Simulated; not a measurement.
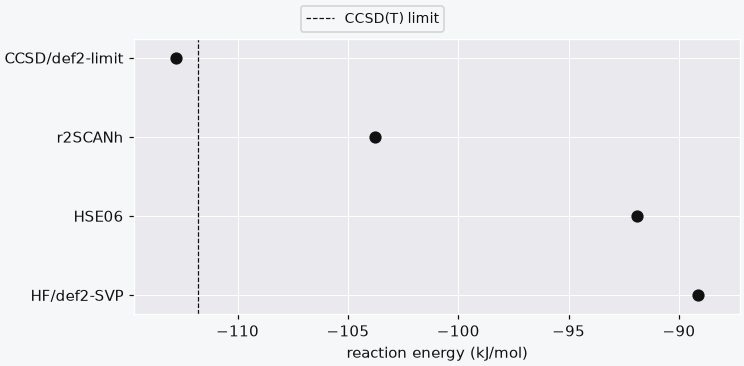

Electronic reaction energy of CH₇ClOSi₂ (C[SiH2][SiH](O)Cl) + CH₄FNS (NC(F)S) → C₂H₇FSSi (C[SiH2]C(F)S) + SiNH₄OCl (N[SiH](O)Cl) (SMILES in brackets) at several levels (functionals in def2-TZVPP unless a basis is named), isolated molecules at PBE0-D4 triple-zeta geometries, minima by their frequencies, no zero-point or thermal terms. The line is frozen-core CCSD(T) at the basis limit (MP2 extrapolated from triple and quadruple zeta, plus CCSD(T) less MP2 in a smaller set). The distance of HF/def2-SVP to the limit includes basis error.

> Which level comes closest to the line (CCSD(T) limit), and which misses most?

Closest CCSD/def2-limit (−112.8 kJ/mol), against −111.8 kJ/mol; farthest HF/def2-SVP (−89.1 kJ/mol).

> Give the values.

| level | kJ/mol | less CCSD(T) limit |
| --- | --- | --- |
| CCSD/def2-limit | −112.8 | −1.0 |
| r2SCANh | −103.8 | 8.0 |
| HSE06 | −91.9 | 19.9 |
| HF/def2-SVP | −89.1 | 22.7 |
| CCSD(T) limit | −111.8 | 0.0 |

Known limits of this run: one conformer of each flexible molecule.
